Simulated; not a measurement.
# CeO2/CaF2: short-period superlattices, part 5 of 6

Aim: gap, minibands and decay constants of CeO2/CaF2 superlattices of several periods. The crystals are CeO2 fluorite(111) and CaF2 fluorite(111), on a common net of side 3.878 Å (+0.4 % and -0.5 % against typed lattice constants near PBE's). Layer spacings come from each crystal relaxed along the normal on that net, and the joins take bond lengths estimated from both crystals. The stacks are then relaxed. The first steps treat the bulk crystals alone.

PBE DFT, plane waves, PAW files (the session's first sound run).

So far. Step 8 (Minibands and complex bands along the stacking, atomic …): At +1.02 eV, the grid energy nearest the filling level (the middle of the gap on the SCF mesh), the slowest state at the listed wavevectors decays with κ = 0.59 Å⁻¹, its amplitude falling by e over 1.7 Å. Step 9 (Relaxing the interfaces, stack CeO2 3 / CaF2 12, atomic …): The largest force component on a free atom ends at 0.011 eV/Å.

### 10. Band edges of the superlattice, atomic layers of each crystal 3×12

Another period, with its own band edges.

Input file input.yaml:

```yaml
crystal:
  lattice:
    - [3.878, 0.0, 0.0]
    - [-1.939, 3.3584465159, 0.0]
    - [-1.939, 1.119482172, 15.9323803571]
  atoms:
    - { symbol: O, position: [0.0001186699, -0.0001186699, 0.0003557256] }
    - { symbol: Ce, position: [0.3497463941, 0.6502536059, 0.0492391822] }
    - { symbol: O, position: [0.6993741183, 0.3006258817, 0.0981226389] }
    - { symbol: F, position: [0.4009906799, 0.5990093201, 0.2029720766] }
    - { symbol: Ca, position: [0.7501696386, 0.2498303614, 0.2505090017] }
    - { symbol: F, position: [0.1000580678, -0.1000580678, 0.300174148] }
    - { symbol: F, position: [0.800064243, 0.199935757, 0.4001925874] }
    - { symbol: Ca, position: [0.1499281468, -0.1499281468, 0.4497842763] }
    - { symbol: F, position: [0.4998231899, 0.5001768101, 0.4994694595] }
    - { symbol: F, position: [0.1996695982, -0.1996695982, 0.5990089049] }
    - { symbol: Ca, position: [0.5495646413, 0.4504353587, 0.6486940882] }
    - { symbol: F, position: [0.8994285452, 0.1005714548, 0.6982857771] }
    - { symbol: F, position: [0.5994347203, 0.4005652797, 0.7983042165] }
    - { symbol: Ca, position: [0.9493231495, 0.0506768505, 0.8479693627] }
    - { symbol: F, position: [0.2985021083, -0.2985021083, 0.8955062879] }
kpoints:
  mp_grid: { grid: [8, 8, 2] }
  band_path: { path: [VBM, CBM], npoints: 24 }
scf:
  occupations: { method: fixed }
  max_iter: 120
hamiltonian:
  xc: pbe
output:
  eigenvalues: true
  write_potential: true
  write_density: true
  volumetric_format: npy
```

Run with:

```
$ dft run input.yaml --threads 4 --pin off --max-ram 10240MiB --backend cpu --events-out ev --progress --plain --runs-dir out
```

Numbers of over 12 decimals in the logs are rounded to 6 here.

What it wrote:

```text
[...]
Crystal: 15 atoms, lattice volume = 207.504 Å³
Basis set: ecut = 420 eV, 4121 PW (Γ)
Bands: 75, of which v1, the nominal top of the filled ones, is band 60 counted from 1 (59 counted from 0)
Symmetry: 4 space group operations
k-points: 42 of 128
[...]
SCF iter   1: F=—  HF=-21474.684471 eV  |F-HF|=—  |Δ(HF+E_count)|=         —  Δρ=3.49e-3  dr2=7.06e-2  ethr=1.77e-3  ⟨swp⟩=4.1  Hψ=10297  notcnv=0  defer=352
[...]
SCF iter  10: F=-21474.669353 eV  HF=-21474.669353 eV  |F-HF|=1.71e-8  |Δ(HF+E_count)|=   6.82e-8  Δρ=2.14e-6  dr2=9.41e-9  ethr=8.33e-11  ⟨swp⟩=16.5  Hψ=15972  notcnv=0
SCF 1 converged in 10 iterations: F = -21474.669353 eV  dr2 = 9.41e-9
[...]
SCF converged after 10 iterations
Free energy (F): -21474.669353 eV
[...]
Internal energy: -21474.669353 eV  (E = F + TS)
E sigma→0 (E₀):  -21474.669353 eV
Fermi energy:    5.927848 eV
[...]
--- Band table (eV; the first three rows and the last of 42) ---
  k-point 0: bands = [... 56 lower, 4.7560, 5.1714, 5.7997, 5.7998, 8.0546, 8.0546, 8.0941, 8.3070, ... 11 higher]
  k-point 1: bands = [... 56 lower, 4.7627, 5.1677, 5.7999, 5.7999, 8.0546, 8.0546, 8.0939, 8.3071, ... 11 higher]
  k-point 2: bands = [... 56 lower, 4.6447, 5.2278, 5.7914, 5.8192, 8.0525, 8.0770, 8.1044, 8.3023, ... 11 higher]
  k-point 41: bands = [... 56 lower, 5.0684, 5.4822, 5.6832, 5.7362, 8.0114, 8.0371, 8.0847, 8.1229, ... 11 higher]
```

The job ended after 56 s (4 threads of Intel Xeon Platinum 8488C (Sapphire Rapids), shared host; peak memory 0.99 GiB).

Numbers from this step:

- free energy: -21474.6694 eV
- gap on the k-mesh: 2.084 eV
- gap on path: 2.072 eV, by band count; negative where bands overlap
- edge places on path: 0, 0.4965 1/A along the path

Electronic bands along the path, in eV, zero at the Fermi level (highest filled level under fixed occupations); v1 is the highest filled band, c1 the lowest empty one:

```csv
point,v4,v3,v2,v1,c1,c2,c3,c4
VBM,-1.19,-0.52,-0.32,0.01,2.12,2.16,2.21,2.29
CBM,-0.86,-0.45,-0.24,-0.19,2.08,2.11,2.16,2.20
```

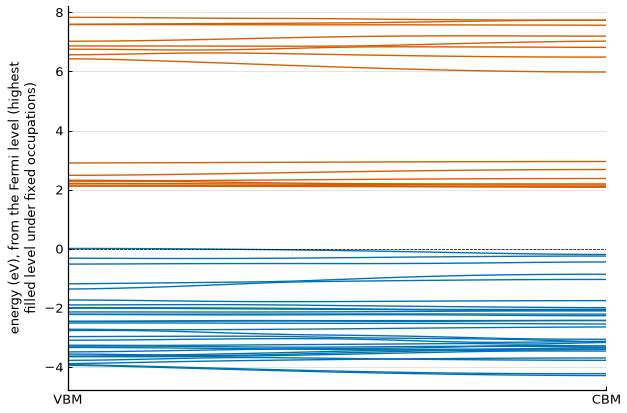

Electronic bands along the path; lines of filled and empty bands in two colours.

The searched edges give 2.07 eV, against 2.08 eV on the mesh.

### 11. Minibands and complex bands along the stacking, atomic layers of each crystal 3×12

This step: PBE DFT, plane waves, PAW files; complex bands by layer matching along the plane's normal.

The whole cell is now the period, so open channels are minibands and Im kz is the decay through the stack.

input.yaml, as its differences from that of step 10:

```diff
@@ -23,3 +23,2 @@
   mp_grid: { grid: [8, 8, 2] }
-  band_path: { path: [VBM, CBM], npoints: 24 }
 scf:
@@ -31,4 +30,6 @@
   eigenvalues: true
-  write_potential: true
-  write_density: true
-  volumetric_format: npy
+  transmission:
+    leads: [[0, 0]]
+    kpoints: [[0.0, 0.0], [-0.5, 0.0]]
+    e_range: [-1.5, 3.57]
+    de: 0.07
```

What it wrote:

```text
[...]
Crystal: 15 atoms, lattice volume = 207.504 Å³
Basis set: ecut = 420 eV, 4121 PW (Γ)
Bands: 75, of which v1, the nominal top of the filled ones, is band 60 counted from 1 (59 counted from 0)
Symmetry: 4 space group operations
k-points: 42 of 128
[...]
SCF iter   1: F=—  HF=-21474.684471 eV  |F-HF|=—  |Δ(HF+E_count)|=         —  Δρ=3.49e-3  dr2=7.06e-2  ethr=1.77e-3  ⟨swp⟩=4.1  Hψ=10297  notcnv=0  defer=352
[...]
SCF iter  10: F=-21474.669353 eV  HF=-21474.669353 eV  |F-HF|=1.71e-8  |Δ(HF+E_count)|=   6.82e-8  Δρ=2.14e-6  dr2=9.41e-9  ethr=8.33e-11  ⟨swp⟩=16.5  Hψ=15972  notcnv=0
SCF 1 converged in 10 iterations: F = -21474.669353 eV  dr2 = 9.41e-9
[...]
transmission: 25 of 50 steps passed
transmission: 50 of 50 steps passed
SCF converged after 10 iterations
Free energy (F): -21474.669353 eV
[...]
Internal energy: -21474.669353 eV  (E = F + TS)
E sigma→0 (E₀):  -21474.669353 eV
Fermi energy:    5.927848 eV
[...]
--- Band table (eV; the first three rows and the last of 42) ---
  k-point 0: bands = [... 56 lower, 4.7560, 5.1714, 5.7997, 5.7998, 8.0546, 8.0546, 8.0941, 8.3070, ... 11 higher]
  k-point 1: bands = [... 56 lower, 4.7627, 5.1677, 5.7999, 5.7999, 8.0546, 8.0546, 8.0939, 8.3071, ... 11 higher]
  k-point 2: bands = [... 56 lower, 4.6447, 5.2278, 5.7914, 5.8192, 8.0525, 8.0770, 8.1044, 8.3023, ... 11 higher]
  k-point 41: bands = [... 56 lower, 5.0684, 5.4822, 5.6832, 5.7362, 8.0114, 8.0371, 8.0847, 8.1229, ... 11 higher]
--- Transmission ---
  basis      : 121 plane waves across, 25 finite elements along
  points     : 2, as listed
[...]
channels       : 0.000000e0 a spin
[...]
slowest decay  : 0.5985 /Å at (0.0000, 0.0000)
```

Elapsed: 18 s, on 4 threads; peak memory 0.97 GiB; 52 s of CPU time.

This step gave:

* decay constant at the filling level, zone centre: 0.5985 Å⁻¹
* decay constant at the filling level, slowest listed point: 0.5985 Å⁻¹

Lower lead, k parallel (0, 0); values up to 1.131 1/Å, a degenerate pair printed once or twice; energies at which all values exceed this have no row. The Im kz of the slowest decaying states by energy, zero at the highest filled level on the SCF mesh:

```csv
energy (eV),decay 1 (Å⁻¹),decay 2 (Å⁻¹),decay 3 (Å⁻¹),decay 4 (Å⁻¹)
-1.500,0.311,0.579,0.579,0.716
-1.010,0.273,0.692,0.726,0.983
-0.520,0.389,0.724,0.736,1.01
-0.030,0.504,0.694,0.694,0.744
0.530,0.563,0.730,0.763,0.864
1.020,0.599,0.714,0.766,0.963
1.510,0.650,0.778,0.986,-
2.000,0.537,0.691,0.829,0.867
2.490,0.517,0.732,0.751,0.962
2.980,0.461,0.702,0.849,0.853
3.470,0.457,0.736,0.835,0.899
```

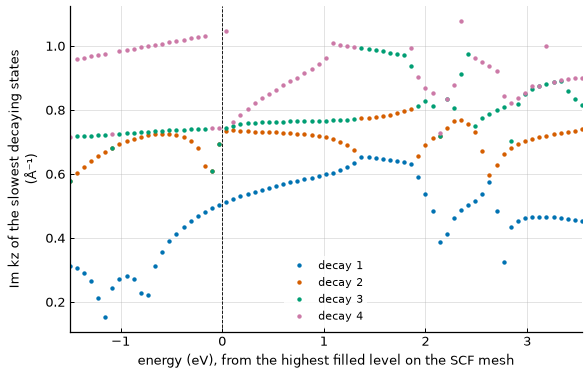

Im kz of the slowest decaying states, plotted against energy.

Lower lead, k parallel (-0.5, 0); values up to 1.131 1/Å, a degenerate pair printed once or twice; energies at which all values exceed this have no row. Im kz of the slowest decaying states against energy, zero at the highest filled level on the SCF mesh:

```csv
energy (eV),decay 1 (Å⁻¹),decay 2 (Å⁻¹),decay 3 (Å⁻¹),decay 4 (Å⁻¹)
-1.500,0.312,0.580,0.606,0.700
-1.010,0.421,0.585,0.690,0.706
-0.520,0.586,0.786,0.795,0.835
-0.030,0.619,0.834,0.849,0.994
0.530,0.713,0.807,0.929,1.05
1.020,0.741,0.835,1.01,1.06
1.510,0.759,0.777,0.933,1.05
2.000,0.707,0.818,0.830,0.980
2.490,0.668,0.781,0.839,1.06
2.980,0.599,0.681,0.734,1.04
3.470,0.671,0.709,0.782,1.04
```

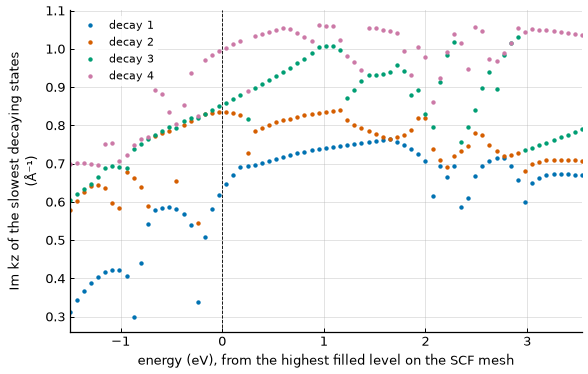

Im kz of the slowest decaying states against energy.

At +1.02 eV, the grid energy nearest the filling level (the middle of the gap on the SCF mesh), the slowest state at the listed wavevectors decays with κ = 0.599 Å⁻¹, its amplitude falling by e over 1.7 Å.

### 12. Relaxing the interfaces, stack CeO2 12 / CaF2 12, atomic layers of each crystal 12×12

This step: PBE DFT, plane waves, PAW files.

System of this step: CeO2 (12) / CaF2 (12). The cell holds 24 atoms: 8 O, 4 Ce, 8 F and 4 Ca. Cell: a = 3.878 Å, b = 3.878 Å, c = 25.455 Å, α = 85.6°, β = 94.4°, γ = 120.0°. Regions: 0: CeO2, 12 atoms (8 O and 4 Ce); 1: CaF2, 12 atoms (8 F and 4 Ca). The structure's axis is c.

The stack is relaxed at a fixed cell, since the spacings at the joins were only estimated. The total length stays as laid.

Input file input.yaml:

```yaml
crystal:
  lattice:
    - [3.878, 0.0, 0.0]
    - [-1.939, 3.3584465159, 0.0]
    - [-1.939, 1.119482172, 25.3561839147]
  atoms:
    - { symbol: O, position: [0.0, 0.0, 0.0] }
    - { symbol: Ce, position: [0.343646365, 0.656353635, 0.0309390949] }
    - { symbol: O, position: [0.6872927299, 0.3127072701, 0.0618781898] }
    - { symbol: O, position: [0.3746285569, 0.6253714431, 0.1238856708] }
    - { symbol: Ce, position: [0.7182749219, 0.2817250781, 0.1548247657] }
    - { symbol: O, position: [0.0619212868, -0.0619212868, 0.1857638605] }
    - { symbol: O, position: [0.7492571138, 0.2507428862, 0.2477713415] }
    - { symbol: Ce, position: [0.0929034788, -0.0929034788, 0.2787104364] }
    - { symbol: O, position: [0.4365498438, 0.5634501562, 0.3096495313] }
    - { symbol: O, position: [0.1238856708, -0.1238856708, 0.3716570123] }
    - { symbol: Ce, position: [0.4675320357, 0.5324679643, 0.4025961072] }
    - { symbol: O, position: [0.8111784007, 0.1888215993, 0.4335352021] }
    - { symbol: F, position: [0.4986312212, 0.5013687788, 0.4958936635] }
    - { symbol: Ca, position: [0.8425320357, 0.1574679643, 0.5275961072] }
    - { symbol: F, position: [0.1864328503, -0.1864328503, 0.5592985509] }
    - { symbol: F, position: [0.8740026642, 0.1259973358, 0.6220079927] }
    - { symbol: Ca, position: [0.2179034788, -0.2179034788, 0.6537104364] }
    - { symbol: F, position: [0.5618042934, 0.4381957066, 0.6854128801] }
    - { symbol: F, position: [0.2493741073, -0.2493741073, 0.7481223219] }
    - { symbol: Ca, position: [0.5932749219, 0.4067250781, 0.7798247657] }
    - { symbol: F, position: [0.9371757365, 0.0628242635, 0.8115272094] }
    - { symbol: F, position: [0.6247455504, 0.3752544496, 0.8742366512] }
    - { symbol: Ca, position: [0.968646365, 0.031353635, 0.9059390949] }
    - { symbol: F, position: [0.3125471795, -0.3125471795, 0.9376415386] }
kpoints:
  mp_grid: { grid: [8, 8, 2] }
scf:
  occupations: { method: fixed }
  max_iter: 120
hamiltonian:
  xc: pbe
output:
  eigenvalues: false
  forces: true
relax:
  f_tol: 0.02
  max_steps: 40
```

What it wrote:

```text
[...]
Crystal: 24 atoms, lattice volume = 330.240 Å³
Basis set: ecut = 420 eV, 6535 PW (Γ), exchange–correlation on 54×54×360 points (8 copies of the dense FFT grid, shifted against one another)
Bands: 120, of which v1, the nominal top of the filled ones, is band 96 counted from 1 (95 counted from 0)
Symmetry: 4 space group operations
k-points: 42 of 128
[...]
- { symbol: Ca, position: [0.218048, -0.218048, 0.654145] }
    - { symbol: F, position: [0.561816, 0.438184, 0.685449] }
    - { symbol: F, position: [0.249362, -0.249362, 0.748087] }
    - { symbol: Ca, position: [0.593130, 0.406870, 0.779390] }
    - { symbol: F, position: [0.936879, 0.063121, 0.810637] }
    - { symbol: F, position: [0.624521, 0.375479, 0.873564] }
    - { symbol: Ca, position: [0.968284, 0.031716, 0.904853] }
    - { symbol: F, position: [0.311526, -0.311526, 0.934578] }
[...]
[key lines of the parts left out:]
SCF converged after 6 iterations
Free energy (F): -44622.162118 eV
Fermi energy:    7.737328 eV
```

Run time: 64 s. Hardware: 4 threads; peak memory 1.8 GiB.

Relaxation path:

```csv
step,energy less that of the first step (eV),largest force component (eV/Å)
1,0.0000,0.6317
2,-0.0536,0.1987
3,-0.0565,0.1974
4,-0.0611,0.0160
5,-0.0611,0.0160
```

The atoms that moved most (Å):

```csv
atom,dx,dy,dz,length
F24,0.000,0.000,-0.078,0.078
F13,0.000,0.000,0.078,0.078
O12,0.000,0.000,-0.034,0.034
O1,0.000,0.000,0.034,0.034
Ca23,0.000,0.000,-0.028,0.028
Ca14,0.000,0.000,0.028,0.028
Ce11,0.000,0.000,-0.023,0.023
Ce2,0.000,0.000,0.023,0.023
```

The largest force component on a free atom ends at 0.016 eV/Å.

### 13. Band edges of the superlattice, atomic layers of each crystal 12×12

Another period, with its own band edges.

Input file input.yaml:

```yaml
crystal:
  lattice:
    - [3.878, 0.0, 0.0]
    - [-1.939, 3.3584465159, 0.0]
    - [-1.939, 1.119482172, 25.3561839147]
  atoms:
    - { symbol: O, position: [0.0004468715, -0.0004468715, 0.0013412215] }
    - { symbol: Ce, position: [0.3439523896, 0.6560476104, 0.0318574764] }
    - { symbol: O, position: [0.6875720632, 0.3124279368, 0.0627164997] }
    - { symbol: O, position: [0.374690304, 0.625309696, 0.1240711058] }
    - { symbol: Ce, position: [0.7183446102, 0.2816553898, 0.1550339413] }
    - { symbol: O, position: [0.0619460357, -0.0619460357, 0.1858381109] }
    - { symbol: O, position: [0.749232365, 0.250767635, 0.2476970912] }
    - { symbol: Ce, position: [0.0928337905, -0.0928337905, 0.2785012608] }
    - { symbol: O, position: [0.4364880967, 0.5635119033, 0.3094640963] }
    - { symbol: O, position: [0.1236063375, -0.1236063375, 0.3708187024] }
    - { symbol: Ce, position: [0.4672260111, 0.5327739889, 0.4016777257] }
    - { symbol: O, position: [0.8107315291, 0.1892684709, 0.4321939806] }
    - { symbol: F, position: [0.4996525283, 0.5003474717, 0.4989574924] }
    - { symbol: Ca, position: [0.8428940815, 0.1571059185, 0.5286821959] }
    - { symbol: F, position: [0.1866569862, -0.1866569862, 0.5599709751] }
    - { symbol: F, position: [0.8742994325, 0.1257005675, 0.6228981592] }
    - { symbol: Ca, position: [0.2180484268, -0.2180484268, 0.6541452405] }
    - { symbol: F, position: [0.5618161559, 0.4381838441, 0.6854485222] }
    - { symbol: F, position: [0.2493622448, -0.2493622448, 0.7480866799] }
    - { symbol: Ca, position: [0.5931299739, 0.4068700261, 0.7793899616] }
    - { symbol: F, position: [0.9368789682, 0.0631210318, 0.8106370429] }
    - { symbol: F, position: [0.6245214145, 0.3754785855, 0.873564227] }
    - { symbol: Ca, position: [0.9682843192, 0.0317156808, 0.9048530062] }
    - { symbol: F, position: [0.3115258724, -0.3115258724, 0.9345777097] }
kpoints:
  mp_grid: { grid: [8, 8, 2] }
  band_path: { path: [VBM, CBM], npoints: 24 }
scf:
  occupations: { method: fixed }
  max_iter: 120
hamiltonian:
  xc: pbe
output:
  eigenvalues: true
  write_potential: true
  write_density: true
  volumetric_format: npy
```

What it wrote:

```text
[...]
Crystal: 24 atoms, lattice volume = 330.240 Å³
Basis set: ecut = 420 eV, 6535 PW (Γ)
Bands: 120, of which v1, the nominal top of the filled ones, is band 96 counted from 1 (95 counted from 0)
Symmetry: 4 space group operations
k-points: 42 of 128
[...]
--- Band table (eV; the first three rows and the last of 42) ---
  k-point 0: bands = [... 92 lower, 7.3032, 7.3032, 7.3132, 7.3132, 9.7148, 9.8072, 9.8072, 9.8149, ... 20 higher]
  k-point 1: bands = [... 92 lower, 7.3032, 7.3032, 7.3133, 7.3133, 9.7149, 9.8072, 9.8072, 9.8149, ... 20 higher]
  k-point 2: bands = [... 92 lower, 7.3509, 7.3924, 7.4888, 7.5499, 9.7218, 9.7973, 9.8091, 9.8188, ... 20 higher]
  k-point 41: bands = [... 92 lower, 7.2708, 7.2974, 7.4543, 7.4833, 9.6748, 9.7148, 9.7157, 9.7614, ... 20 higher]
[key lines of the parts left out:]
SCF converged after 13 iterations
Free energy (F): -44622.162713 eV
Fermi energy:    7.736981 eV
```

Elapsed: 3.9 min, on 4 threads; peak memory 1.9 GiB; 15 min of CPU time.

Electronic bands along the path, in eV, zero at the Fermi level (highest filled level under fixed occupations); v1 is the highest filled band, c1 the lowest empty one:

```csv
point,v4,v3,v2,v1,c1,c2,c3,c4
VBM,-0.27,-0.23,-0.14,0.00,2.00,2.03,2.06,2.06
CBM,-0.47,-0.44,-0.28,-0.25,1.94,1.98,1.98,2.02
```

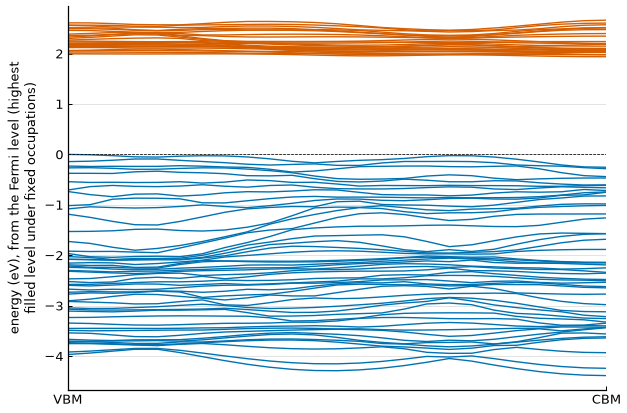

Electronic bands along the path; lines of filled and empty bands in two colours.

The searched edges give 1.94 eV, as on the mesh.

For the gap on the k-mesh, step 7 gave 2.09 eV; this run, with 24 atoms and atomic layers of each crystal 12×12, gives 1.94 eV.

### 14. Minibands and complex bands along the stacking, atomic layers of each crystal 12×12

This step: PBE DFT, plane waves, PAW files; complex bands by layer matching along the plane's normal.

The whole cell is now the period, so open channels are minibands and Im kz is the decay through the stack.

input.yaml, as its differences from that of step 13:

```diff
@@ -32,3 +32,2 @@
   mp_grid: { grid: [8, 8, 2] }
-  band_path: { path: [VBM, CBM], npoints: 24 }
 scf:
@@ -40,4 +39,6 @@
   eigenvalues: true
-  write_potential: true
-  write_density: true
-  volumetric_format: npy
+  transmission:
+    leads: [[0, 0]]
+    kpoints: [[0.0, 0.0], [-0.5, 0.0]]
+    e_range: [-1.5, 3.44]
+    de: 0.07
```

What it wrote:

```text
[...]
Crystal: 24 atoms, lattice volume = 330.240 Å³
Basis set: ecut = 420 eV, 6535 PW (Γ)
Bands: 120, of which v1, the nominal top of the filled ones, is band 96 counted from 1 (95 counted from 0)
Symmetry: 4 space group operations
k-points: 42 of 128
[...]
k-point 41: bands = [... 92 lower, 7.2708, 7.2974, 7.4543, 7.4833, 9.6748, 9.7148, 9.7157, 9.7614, ... 20 higher]
--- Transmission ---
  basis      : 121 plane waves across, 40 finite elements along
  points     : 2, as listed
[...]
crystal 0  : O8Ce4F8Ca4, at the sites [0, 0], period 25.3562 Å: whole cells are its period
[...]
channels       : 0.000000e0 a spin
[...]
slowest decay  : 0.5312 /Å at (0.0000, 0.0000)
[key lines of the parts left out:]
SCF converged after 13 iterations
Free energy (F): -44622.162713 eV
Fermi energy:    7.736981 eV
```

Wall time 41 s (4 threads); peak memory 1.8 GiB; 2.2 min of CPU time.

Lower lead, k parallel (0, 0); values up to 0.7107 1/Å, a degenerate pair printed once or twice; energies at which all values exceed this have no row. Im kz of the slowest decaying states against energy, zero at the highest filled level on the SCF mesh:

```csv
energy (eV),decay 1 (Å⁻¹),decay 2 (Å⁻¹),decay 3 (Å⁻¹),decay 4 (Å⁻¹)
-1.500,0.169,0.581,0.610,-
-1.010,0.110,0.461,0.543,0.608
-0.520,0.339,0.492,0.594,-
-0.030,0.462,0.631,-,-
0.530,0.516,0.654,-,-
1.020,0.531,0.668,-,-
1.510,0.497,0.696,-,-
2.000,0.276,0.697,-,-
2.490,0.349,0.421,0.703,0.703
2.980,0.378,0.571,0.641,-
```

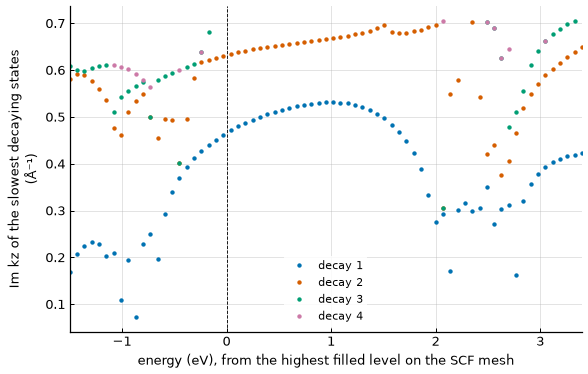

Im kz of the slowest decaying states against energy.

At +0.95 eV, the grid energy nearest the filling level (the middle of the gap on the SCF mesh), the slowest state at the listed wavevectors decays with κ = 0.531 Å⁻¹, its amplitude falling by e over 1.9 Å.

[end of part 5 of 6]

[Logs are printed without paths, hosts, clocks, repeated set-up lines and the standing remarks that a program may print on its own settings, such as how far it seeks lower states.]

[Hosts, paths, dates, database ids (printed as entryN), source tags and the programs' standing remarks are cut or masked in the printed files.]
